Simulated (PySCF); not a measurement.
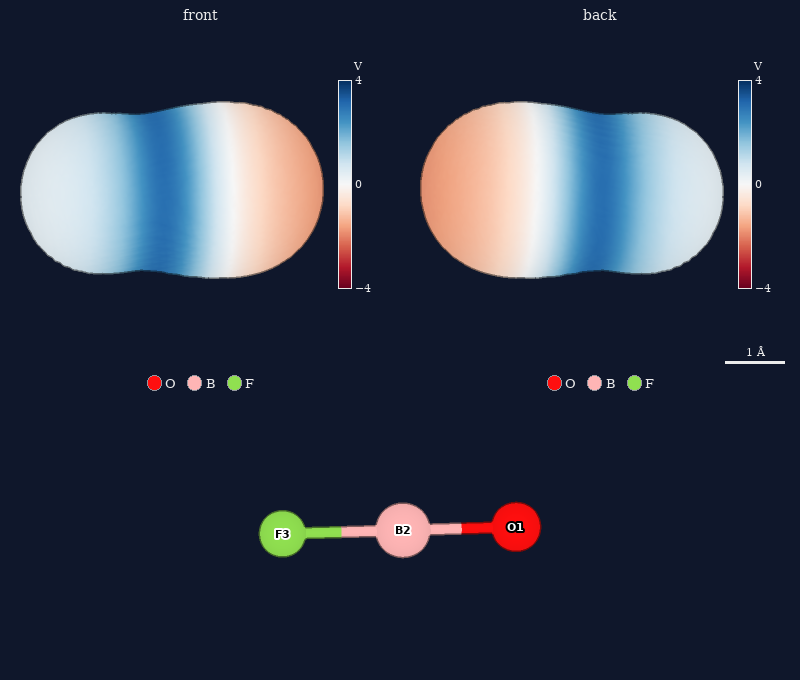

Figure. BFO (Fluorine Oxoborane). The molecular electrostatic potential painted on the density surface at 0.004 e/bohr³, seen from the front and from behind; red is negative and blue positive. The bare structure is drawn below in the same view.

Geometry: PBE0-D3(BJ)/def2-TZVP.

Method: PySCF 2.14.0, PBE0/pcSseg-2, SCF density, gas phase, non-relativistic.

Q: Describe the electrostatic potential map.

A: The most negative region (about −1.7 V) lies over O1, the most positive (about +3.0 V) over B2. O1 is a likely acceptor of a hydrogen bond.

Q: How polar is the molecule by this calculation?

A: Its dipole moment is 2.16 D.

Timing: the PBE0/pcSseg-2 NMR shielding run behind this (3 atoms in its input) took 3.7 s on one thread of Arm Neoverse V1, with a peak memory of 0.36 GiB. The host was shared with other jobs.
